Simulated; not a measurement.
# Simulated STM of Cu(111)-(2x1)-S, hcp site

Aim: Tersoff-Hamann images and vacuum spectra of Cu(111)-(2x1)-S, hcp site.

Main program and level: unnamed code; plane-wave DFT, r2SCAN, built-in PAW, in the first sound run; inputs show where later runs differ.

## 1. Starting point

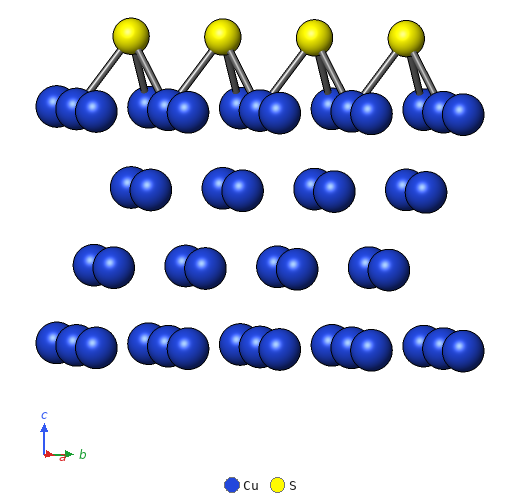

Start, viewed from the side, with the c axis up; copper blue, sulfur yellow. 1×4×1 cells are drawn. Bonds to atoms that aren't drawn are left out. Some periodic images of atoms are drawn too.

The cell holds 9 atoms: 8 Cu and 1 S. Its edges and angles: a = 5.105 Å, b = 2.553 Å, c = 25.168 Å, α = 90.0°, β = 90.0°, γ = 60.0°. Vacuum lies along c.

## 2. Relaxing the slab

The structure is relaxed first, because levels and dipoles at a surface follow the positions of the outer atoms.

The input, input.yaml:

```yaml
crystal:
  lattice:
    - [5.1053109602, 0.0, 0.0]
    - [1.27632774, 2.2106644929, 0.0]
    - [0.0, 0.0, 25.1683128049]
  atoms:
    - { symbol: Cu, position: [0.0, 0.0, 0.3377262539] }
    - { symbol: Cu, position: [0.5, 0.0, 0.3377262539] }
    - { symbol: Cu, position: [0.16666667, 0.33333333, 0.420538101] }
    - { symbol: Cu, position: [0.66666667, 0.33333333, 0.420538101] }
    - { symbol: Cu, position: [0.33333333, 0.66666667, 0.5033499481] }
    - { symbol: Cu, position: [0.83333333, 0.66666667, 0.5033499481] }
    - { symbol: Cu, position: [0.0, 0.0, 0.5861617952] }
    - { symbol: Cu, position: [0.5, 0.0, 0.5861617952] }
    - { symbol: S, position: [0.3333333333, 0.6666666667, 0.6622737461] }
kpoints:
  mp_grid: { grid: [6, 12, 1] }
hamiltonian:
  xc: r2scan
scf:
  occupations: { method: fermi_dirac, width: 0.1 }
  convergence: { dr2_threshold: 1.0e-08 }
efield:
  axis: 3
  dipole_correction: true
  ramp_position: 0.97
  ramp_width: 0.06
relax:
  f_tol: 0.015
  max_steps: 90
  constraints: [{ sites: [0, 1, 2, 3] }]
output:
  write_potential: true
  write_density: true
  volumetric_format: npy
```

Run with:

```bash
> dft run input.yaml --threads 4 --pin off --max-ram 6144MiB --backend cpu --events-out ev --progress --plain --runs-dir out
```

Numbers of over 12 decimals in the logs are rounded to 6 here.

The program printed:

```text
Engine: dft, aarch64-unknown-linux-gnu
Pseudopotentials: kind: paw
Pseudopotential: Cu, paw, valence charge 19, recommended cutoff 500 eV (meta_gga), Cu.paw
Pseudopotential: S, paw, valence charge 6, recommended cutoff 500 eV (meta_gga), S.paw
Functional definition: r2SCAN
  parameter k0 = 0.174
  parameter k1 = 0.065
  parameter a1 = 4.9479
  exchange = r2scan_x(k0 = k0, k1 = k1, a1 = a1)
  correlation = r2scan_c
Crystal: 9 atoms, lattice volume = 284.053 Å³
Basis set: ecut = 500 eV, 7255 PW (Γ), exchange–correlation on 160×80×768 points (64 copies of the dense FFT grid, shifted against one another)
Bands: 95, of which v1, the nominal top of the filled ones, is band 79 counted from 1 (78 counted from 0)
Symmetry: 2 space group operations
Space group: Pm (ITA 6), of the structure as read, at distance tolerance 6.6e-5 Å
k-points: 25 of 72 (time reversal used)
Non-local potential: Cu, projectors of the file, l = 0: 3, l = 1: 2, l = 2: 3, l = 3: 1
Non-local potential: S, projectors of the file, l = 0: 2, l = 1: 2, l = 2: 2
PAW form: soft (Blöchl's): semilocal exchange-correlation on the pseudo side does not see the compensation charge
PAW frozen core: Cu, regenerated for the run's functional (the file was generated under x = pbe(κ = 0.804, μ = 0.219515), c = pbe(β = 0.066725))
PAW frozen core: S, regenerated for the run's functional (the file was generated under x = pbe(κ = 0.804, μ = 0.219515), c = pbe(β = 0.066725))
PAW one-centre angular grid: Cu, 590 points (default); XC on 160 Gauss nodes
PAW one-centre angular grid: S, 302 points (default); XC on 160 Gauss nodes
Initial density: superposition of atomic densities (neutral atoms: chi_scale 0, normalization atom), corrected by the library's trained network
Initial wavefunctions: pseudopotential atomic-orbital guess
Functional: x = r2scan, c = r2scan; τ floored in thin density (d = 2e-4 eV/Å³)
SCF iter   1: F=—  HF=-53954.332545 eV  |F-HF|=—  |Δ(HF+E_count)|=         —  Δρ=2.51e-2  dr2=1.03e0  dr2_τ=1.30e-2  ethr=1.77e-3  p=-0.048 e·Å  D=-3.03e-2 V/Å  ΔV_dip=0.76 eV  dr2_dipole=1.75e-7  V_vac-E_F(+/−)=5.87/5.11 eV  ⟨swp⟩=7.8  Hψ=10293  notcnv=0  defer=97
efield: sawtooth ramp at fractional position 0.9700 (set: `efield.ramp_position`, or a place that a band, a saddle search or an elastic batch's reference lends), width 0.0600; the density the first Hamiltonian is built on has a dipole p = -0.048 e·Å; the dipole correction subtracts the counter field D = -3.03e-2 V/Å, which shifts the + side's vacuum level by +0.76 eV against the − side's; the planar-averaged density in the ramp window peaks in size at 3.8e-5 e/Å³
preconditioner: auto → LDOS  [metal: Δε(μ)=0.070 eV  Ē_g=9.041 eV  σ=0.100 eV  W_gap=0.17  n_scr=58 (ndim 8)  ℏωp=21.4 eV  f_vac=0.578  D(μ)=3.09/eV (n_scr^D=10)  β→1.0]
SCF iter   2: F=—  HF=-53955.638321 eV  |F-HF|=—  |Δ(HF+E_count)|=    1.31e0  Δρ=6.16e-2  dr2=6.11e0  dr2_τ=3.18e-2  ethr=6.51e-4  p=-0.071 e·Å  D=-4.55e-2 V/Å  ΔV_dip=1.15 eV  dr2_dipole=1.56e-2  V_vac-E_F(+/−)=5.74/4.59 eV  ⟨swp⟩=3.0  Hψ=6206  notcnv=0  defer=153  recentre
SCF iter   3: F=—  HF=-53954.220756 eV  |F-HF|=—  |Δ(HF+E_count)|=    1.42e0  Δρ=8.65e-3  dr2=1.34e-1  dr2_τ=1.17e-3  ethr=6.51e-4  p=-0.054 e·Å  D=-3.41e-2 V/Å  ΔV_dip=0.86 eV  dr2_dipole=1.08e-4  V_vac-E_F(+/−)=5.88/5.03 eV  ⟨swp⟩=3.0  Hψ=5965  notcnv=0  defer=140
SCF iter   4: F=—  HF=-53954.197456 eV  |F-HF|=—  |Δ(HF+E_count)|=   2.33e-2  Δρ=2.26e-3  dr2=1.02e-2  dr2_τ=1.05e-4  ethr=8.49e-5  p=-0.053 e·Å  D=-3.38e-2 V/Å  ΔV_dip=0.85 eV  dr2_dipole=6.95e-4  V_vac-E_F(+/−)=5.79/4.94 eV  ⟨swp⟩=2.0  Hψ=4037  notcnv=0  defer=149
SCF iter   5: F=—  HF=-53954.195819 eV  |F-HF|=—  |Δ(HF+E_count)|=   1.64e-3  Δρ=4.11e-4  dr2=1.15e-3  dr2_τ=1.07e-5  ethr=6.48e-6  p=-0.054 e·Å  D=-3.44e-2 V/Å  ΔV_dip=0.87 eV  dr2_dipole=1.90e-4  V_vac-E_F(+/−)=5.79/4.92 eV  ⟨swp⟩=2.0  Hψ=3443  notcnv=0  defer=149
SCF iter   6: F=—  HF=-53954.195984 eV  |F-HF|=—  |Δ(HF+E_count)|=   1.65e-4  Δρ=3.01e-4  dr2=3.22e-4  dr2_τ=2.99e-6  ethr=7.27e-7  p=-0.055 e·Å  D=-3.50e-2 V/Å  ΔV_dip=0.88 eV  dr2_dipole=7.90e-5  V_vac-E_F(+/−)=5.78/4.90 eV  ⟨swp⟩=2.0  Hψ=3469  notcnv=0  defer=149
SCF iter   7: F=—  HF=-53954.196076 eV  |F-HF|=—  |Δ(HF+E_count)|=   9.24e-5  Δρ=1.57e-4  dr2=5.74e-5  dr2_τ=5.83e-7  ethr=2.04e-7  p=-0.055 e·Å  D=-3.53e-2 V/Å  ΔV_dip=0.89 eV  dr2_dipole=1.23e-5  V_vac-E_F(+/−)=5.78/4.89 eV  ⟨swp⟩=2.0  Hψ=3436  notcnv=0  defer=149
SCF iter   8: F=—  HF=-53954.196072 eV  |F-HF|=—  |Δ(HF+E_count)|=   4.11e-6  Δρ=5.15e-5  dr2=8.39e-6  dr2_τ=8.12e-8  ethr=3.63e-8  p=-0.056 e·Å  D=-3.54e-2 V/Å  ΔV_dip=0.89 eV  dr2_dipole=2.71e-6  V_vac-E_F(+/−)=5.78/4.89 eV  ⟨swp⟩=2.4  Hψ=3469  notcnv=0  defer=149
SCF iter   9: F=—  HF=-53954.196243 eV  |F-HF|=—  |Δ(HF+E_count)|=   1.70e-4  Δρ=2.28e-5  dr2=1.30e-6  dr2_τ=1.70e-8  ethr=5.31e-9  p=-0.056 e·Å  D=-3.55e-2 V/Å  ΔV_dip=0.89 eV  dr2_dipole=8.27e-8  V_vac-E_F(+/−)=5.78/4.88 eV  ⟨swp⟩=2.0  Hψ=3549  notcnv=0  defer=149
SCF iter  10: F=—  HF=-53954.196243 eV  |F-HF|=—  |Δ(HF+E_count)|=   4.17e-7  Δρ=1.36e-5  dr2=4.34e-7  dr2_τ=3.72e-9  ethr=8.20e-10  p=-0.056 e·Å  D=-3.56e-2 V/Å  ΔV_dip=0.90 eV  dr2_dipole=1.38e-8  V_vac-E_F(+/−)=5.78/4.88 eV  ⟨swp⟩=2.0  Hψ=3389  notcnv=0  defer=149
SCF iter  11: F=—  HF=-53954.196243 eV  |F-HF|=—  |Δ(HF+E_count)|=   1.12e-7  Δρ=5.40e-6  dr2=8.86e-8  dr2_τ=1.07e-9  ethr=2.74e-10  p=-0.056 e·Å  D=-3.56e-2 V/Å  ΔV_dip=0.90 eV  dr2_dipole=8.90e-10  V_vac-E_F(+/−)=5.78/4.88 eV  ⟨swp⟩=2.0  Hψ=3378  notcnv=0  defer=149
SCF iter  12: F=—  HF=-53954.196243 eV  |F-HF|=—  |Δ(HF+E_count)|=   4.21e-8  Δρ=2.69e-6  dr2=2.05e-8  dr2_τ=3.83e-10  ethr=5.61e-11  p=-0.056 e·Å  D=-3.56e-2 V/Å  ΔV_dip=0.90 eV  dr2_dipole=6.47e-10  V_vac-E_F(+/−)=5.78/4.88 eV  ⟨swp⟩=2.0  Hψ=3374  notcnv=0  defer=149
SCF iter  13: F=-53954.196243 eV  HF=-53954.196243 eV  |F-HF|=5.85e-9  |Δ(HF+E_count)|=   3.71e-8  Δρ=1.28e-6  dr2=3.03e-9  dr2_τ=4.59e-11  ethr=6.33e-12  p=-0.056 e·Å  D=-3.56e-2 V/Å  ΔV_dip=0.90 eV  dr2_dipole=2.86e-11  V_vac-E_F(+/−)=5.78/4.88 eV  ⟨swp⟩=9.4  Hψ=15589  notcnv=0
SCF 1 converged in 13 iterations: F = -53954.196243 eV  dr2 = 3.03e-9
  greatest PAW one-centre occupation: 1.000 electrons in one spin orbital (limit 2), on the Cu atom at site 6 (counted from 0), in its partial waves of l = 0
relax step   1: F+E_penalty+E_count = -53954.19624312 eV  Δ(F+E_penalty+E_count) = +0.000e0 eV  max|allowed force component| = 1.057e0 eV/Å  Δτ_max = 0.0000 Å  (13 SCF iters, accepted)
Initial density: handed on by an earlier stage of this run
[...]
SCF 5 converged in 10 iterations: F = -53954.335316 eV  dr2 = 4.92e-9
relax step   5: F+E_penalty+E_count = -53954.33531608 eV  Δ(F+E_penalty+E_count) = -4.264e-3 eV  max|allowed force component| = 5.171e-3 eV/Å  Δτ_max = 0.0286 Å  (10 SCF iters, accepted)
NSCF: frozen V_eff on 25 k-points
the band table was solved once a step of the walk had ended and its energy, with any forces and stress, was formed, with the checks that follow a solve (12953 applications of the Hamiltonian). They found nothing against the state; the energy, forces and stress were not computed again (output.eigenvalues in the input reference)
iter 1 solved again at ethr=3.11e-12 eV; its pass at ethr=3.10e-3 eV (dr2=4.92e-9 eV) is discarded
SCF iter   1: F=—  HF=-53954.335316 eV  |F-HF|=—  |Δ(HF+E_count)|=         —  Δρ=1.30e-6  dr2=4.92e-9  dr2_τ=4.44e-11  ethr=3.11e-12  p=-0.044 e·Å  D=-2.83e-2 V/Å  ΔV_dip=0.71 eV  dr2_dipole=2.21e-10  V_vac-E_F(+/−)=5.58/4.86 eV  ⟨swp⟩=2.2  Hψ=8379  notcnv=0
efield: sawtooth ramp at fractional position 0.9700 (kept from the solve that this one continues, or follows in the run), width 0.0600; the density the first Hamiltonian is built on has a dipole p = -0.044 e·Å; the dipole correction subtracts the counter field D = -2.83e-2 V/Å, which shifts the + side's vacuum level by +0.71 eV against the − side's; the planar-averaged density in the ramp window peaks in size at 2.1e-6 e/Å³
preconditioner: auto → LDOS  [metal: Δε(μ)=0.039 eV  Ē_g=9.021 eV  σ=0.100 eV  W_gap=0.10  n_scr=58 (ndim 8)  ℏωp=21.4 eV  f_vac=0.586  D(μ)=2.75/eV (n_scr^D=10)  β→1.0]
iter 2 met the thresholds in force, and the SCF goes on: an eigenvalue changes by 7.24 meV, over its tolerance of 3.16 meV (output.eigenvalues, Limitations)
SCF iter   2: F=-53954.335316 eV  HF=-53954.335316 eV  |F-HF|=6.83e-9  |Δ(HF+E_count)|=   3.50e-9  Δρ=2.18e-6  dr2=7.97e-9  dr2_τ=3.39e-11  ethr=3.11e-12  p=-0.044 e·Å  D=-2.83e-2 V/Å  ΔV_dip=0.71 eV  dr2_dipole=1.08e-11  V_vac-E_F(+/−)=5.58/4.86 eV  ⟨swp⟩=9.0  Hψ=15430  notcnv=0
iter 3 met the thresholds in force, and the SCF goes on: an eigenvalue changes by 6.55 meV, over its tolerance of 3.16 meV (output.eigenvalues, Limitations)
SCF iter   3: F=-53954.335316 eV  HF=-53954.335316 eV  |F-HF|=5.46e-10  |Δ(HF+E_count)|=  3.20e-10  Δρ=6.12e-7  dr2=7.50e-10  dr2_τ=4.71e-12  ethr=3.11e-12  p=-0.044 e·Å  D=-2.83e-2 V/Å  ΔV_dip=0.71 eV  dr2_dipole=5.90e-12  V_vac-E_F(+/−)=5.58/4.86 eV  ⟨swp⟩=7.0  Hψ=15545  notcnv=0
Mixer restart at iter 3: flushing history
SCF iter   4: F=-53954.335316 eV  HF=-53954.335316 eV  |F-HF|=8.86e-8  |Δ(HF+E_count)|=   7.65e-9  Δρ=3.94e-6  dr2=7.28e-8  dr2_τ=1.36e-10  ethr=1.00e-12  p=-0.044 e·Å  D=-2.83e-2 V/Å  ΔV_dip=0.71 eV  dr2_dipole=1.20e-8  V_vac-E_F(+/−)=5.58/4.86 eV  ⟨swp⟩=2.6  Hψ=4402  notcnv=0  κ⁻¹=1.0e0(r=1)
SCF iter   5: F=-53954.335316 eV  HF=-53954.335316 eV  |F-HF|=1.70e-7  |Δ(HF+E_count)|=   1.37e-9  Δρ=2.34e-6  dr2=1.18e-7  dr2_τ=1.02e-10  ethr=1.00e-12  p=-0.044 e·Å  D=-2.83e-2 V/Å  ΔV_dip=0.71 eV  dr2_dipole=5.19e-8  V_vac-E_F(+/−)=5.58/4.86 eV  ⟨swp⟩=2.1  Hψ=4108  notcnv=0  κ⁻¹=5.9e-2(r=2)
SCF iter   6: F=-53954.335316 eV  HF=-53954.335316 eV  |F-HF|=7.78e-9  |Δ(HF+E_count)|=   4.18e-9  Δρ=5.13e-7  dr2=7.50e-9  dr2_τ=8.91e-12  ethr=1.00e-12  p=-0.044 e·Å  D=-2.83e-2 V/Å  ΔV_dip=0.71 eV  dr2_dipole=8.01e-10  V_vac-E_F(+/−)=5.58/4.86 eV  ⟨swp⟩=7.1  Hψ=14705  notcnv=0
SCF 6 converged in 6 iterations: F = -53954.335316 eV  dr2 = 7.50e-9
NSCF: frozen V_eff on 25 k-points
the band table was solved once a step of the walk had ended and its energy, with any forces and stress, was formed, with the checks that follow a solve (10463 applications of the Hamiltonian). They found nothing against the state; the energy, forces and stress were not computed again (output.eigenvalues in the input reference)
WARN: The output density's exchange-correlation potential varies sharply where the density is thin. Do not read a vacuum level from v_tot or v_xc, or from such a field of the output density. On a cell that repeats whose density bears no net charge and no dipole along the vacuum's axis use v_es (v_loc + v_h of the components); under efield.dipole_correction with no amplitude use v_es + v_field, which holds any externa [...]
SCF converged after 6 iterations
an eigenvalue changed by more than its tolerance at an iteration that met the thresholds in force, so the SCF went on 2 times, its first undamped step at iteration 3: the last check found none over its tolerance
Free energy (F): -53954.335316 eV
Harris-Foulkes:  -53954.335316 eV  (|F-HF|=7.78e-9)
Internal energy: -53954.244452 eV  (E = F + TS)
E sigma→0 (E₀):  -53954.289884 eV
Entropy (-TS):   -0.090864 eV (-10.096 meV/atom)
Fermi energy:    2.802593 eV
Dipole field:    D = -0.028272 V/Å  (p = -0.044381 e·Å, saw-weighted, corrected)
Work function:   Φ+ = 5.5768 eV   Φ− = 4.8653 eV
Levels:          The Fermi level and band energies are counted from a zero that moves with the ramp; work functions are not
--- Per-component energies (eV) ---
  E_band       = -5195.515273
  E_kinetic    = 2502.647434
  E_local      = -401791.894304  (includes V_loc(G=0)·N_el)
  E_nonlocal   = 3200.623050
  E_hartree    = 197927.914738
  E_xc         = -758.200549
  E_vxc        = -1086.667357  (∫ρ·V_xc dr)
  E_paw        = -14042.355324  (= ΣΔE_a)
  E_vpaw       = -3948.779452  (= ΣTr[D̂ρ^β])
  E_aug_tail   = 0.001134  (compensation charges beyond the density's cutoff)
  E_vtau       = 76.296548  (kinetic-family band-sum trace: ∫τ·v_τ [+ j·A + Jᵃ·Aᵃ] dr)
  E_efield     = 0.000627  (sawtooth field / dipole correction)
  E_vefield    = -3.605369  (∫n·V_field dr)
  E_ewald      = 159009.537372
  E_core_change = -2.518631  (= ΣΔE_core)
  E_smearing   = -0.090864  (= −TS)
  E_closure    = -0.000000  (closes the sum)
  Σ components = -53954.335316   (vs F -53954.335316, Δ=0.00e0)
--- Forces (eV/Å), atoms counted from 1 ---
  atom   1  Cu    -0.02648871     0.01529326     0.24376477
  atom   2  Cu     0.03245575    -0.01873833     0.24198188
  atom   3  Cu    -0.00766978     0.00442815    -0.19503551
  atom   4  Cu     0.00216642    -0.00125078    -0.28891036
  atom   5  Cu     0.00516738    -0.00298339     0.00126190
  atom   6  Cu    -0.00453057     0.00261572    -0.00105259
  atom   7  Cu     0.00084653    -0.00048874    -0.00191973
  atom   8  Cu    -0.00275963     0.00159327    -0.00102855
  atom   9  S      0.00081102    -0.00046824     0.00093869
  max |Σ_I F_I| component: 1.59e-6 eV/Å
--- Band table (eV; the first three rows and the last of 25) ---
  k-point 0: bands = [... 75 lower, 1.2354, 1.4367, 1.4440, 2.0460, 2.5106, 3.3819, 3.9598, 4.3769, ... 12 higher]
  k-point 1: bands = [... 75 lower, 1.2492, 1.3106, 1.4659, 2.4446, 2.7615, 3.3417, 4.2262, 5.2043, ... 12 higher]
  k-point 2: bands = [... 75 lower, 1.2409, 1.4809, 1.8648, 2.6645, 3.3042, 3.6933, 3.8211, 4.9131, ... 12 higher]
  k-point 24: bands = [... 75 lower, 2.4550, 2.6275, 2.8855, 3.3531, 3.9186, 4.9827, 5.8480, 7.4492, ... 12 higher]
--- Relaxed structure (5 steps of the walk, 5 accepted, 0 SCFs on fresh bases) ---
  F+E_penalty+E_count = -53954.33531608 eV   max|allowed force component| = 5.171e-3 eV/Å
  atoms:
    - { symbol: Cu, position: [0.0, 0.0, 0.3377262539] }
    - { symbol: Cu, position: [0.500000, 0, 0.3377262539] }
    - { symbol: Cu, position: [0.166667, 0.333333, 0.420538101] }
    - { symbol: Cu, position: [0.66666667, 0.333333, 0.420538101] }
    - { symbol: Cu, position: [0.334448, 0.665552, 0.501196] }
    - { symbol: Cu, position: [0.831168, 0.668832, 0.501606] }
    - { symbol: Cu, position: [-0.0071803, 0.0071803, 0.581326] }
    - { symbol: Cu, position: [0.506564, -0.00656359, 0.584433] }
    - { symbol: S, position: [0.294655, 0.705345, 0.652450] }
```

Run time: 4.1 min. Hardware: 4 threads of Arm Neoverse V2, shared host; peak memory 2 GiB; 16 min of CPU time.

The steps of the relaxation:

| step | energy less that of the first step (eV) | largest force component (eV/Å) |
| --- | --- | --- |
| 1 | 0.0000 | 1.0571 |
| 2 | -0.0808 | 0.7003 |
| 3 | -0.1318 | 0.2236 |
| 4 | -0.1348 | 0.1840 |
| 5 | -0.1391 | 0.0052 |

Forces are held to the 2 operations that the run works with; a distortion that breaks them can't arise in this run.

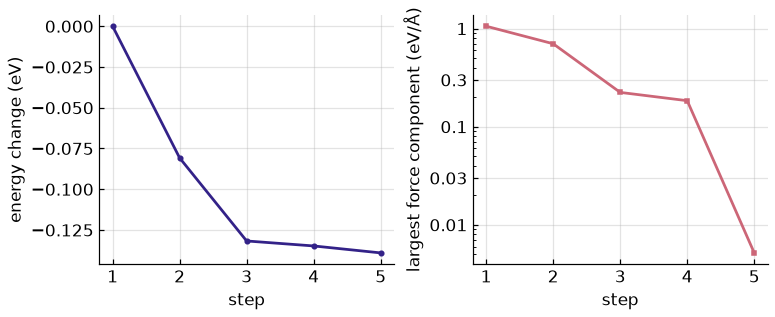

Energy and largest force along the relaxation.

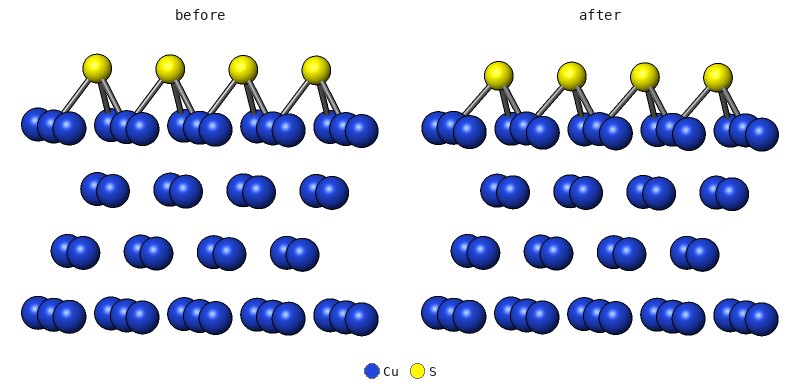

The structure before and after the relaxation, drawn at the same scale. Bonds to atoms that aren't drawn are left out.

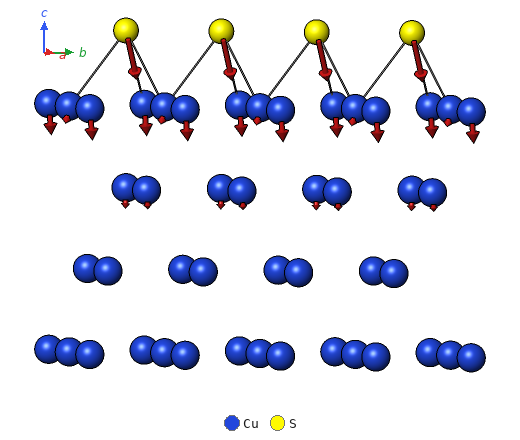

Displacements in the relaxation, exaggerated; the longest in the cell stands for 0.30 Å. Bonds to atoms that aren't drawn are left out. 1×4×1 cells are drawn. Some periodic images of atoms are drawn too.

The atoms that moved most (Å):

| atom | dx | dy | dz | length |
| --- | --- | --- | --- | --- |
| S9 | -0.148 | 0.086 | -0.247 | 0.301 |
| Cu7 | -0.027 | 0.016 | -0.122 | 0.126 |
| Cu5 | 0.004 | -0.002 | -0.054 | 0.054 |
| Cu8 | 0.025 | -0.015 | -0.044 | 0.052 |
| Cu6 | -0.008 | 0.005 | -0.044 | 0.045 |

This step gave:

```yaml
energy_at_zero_smearing: -53954.2899 eV
work_function_upper_face: 5.577 eV
work_function_lower_face: 4.865 eV
dipole_along_the_normal: -0.04438 e·Å
step_between_the_vacuum_levels: 0.7116 eV
```

The relaxation took 5 steps and lowered the energy by 0.14 eV; the largest force on the free atoms ends at 0.0052 eV/Å.

The work function of the upper face is 5.58 eV.

[end of part 1 of 3]

[Logs are printed without paths, hosts, clocks, repeated set-up lines and the standing remarks that a program may print on its own settings, such as how far it seeks lower states.]

[Hosts, paths, dates, database ids (printed as entryN), source tags and the programs' standing remarks are cut or masked in the printed files.]
